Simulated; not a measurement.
# Electrostatic potential of four layers of 1T-ZnBr₂

Four layers of 1T-ZnBr₂ between vacuum on both sides (PBE-D3(BJ), 18 × 18 k-points in the plane). The curve is the electrostatic potential energy of an electron, averaged over planes parallel to the surface; zero is the valence edge.

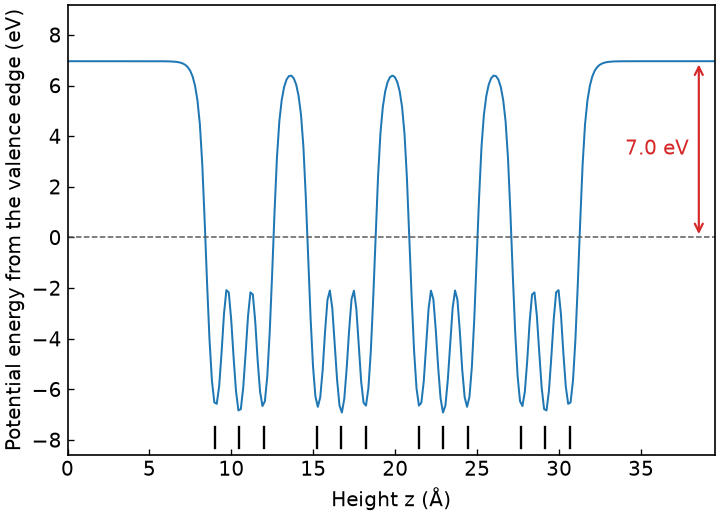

Away from the layers the potential is flat, and its height above the valence edge is the ionisation energy: 7.0 eV on both faces. The ticks at the foot mark the 12 atomic layers, 21.7 Å from the first to the last. Near the atoms the curve depends on how their cores are smoothed; only its flat parts count here. PBE puts the valence edge too high as a rule, so measured ionisation energies tend to be larger. The sheet is a model: the run doesn't tell whether it can be made.

Unless a measurement is named, the values are calculated.

Measured cost: 47 s on 4 threads of Intel Xeon Platinum 8375C at 2.90GHz (Ice Lake), shared host (SCF, bands and DOS, PBE-D3(BJ), ZnBr2, 12 atoms, k-mesh 18×18×1, cutoff 420 eV).
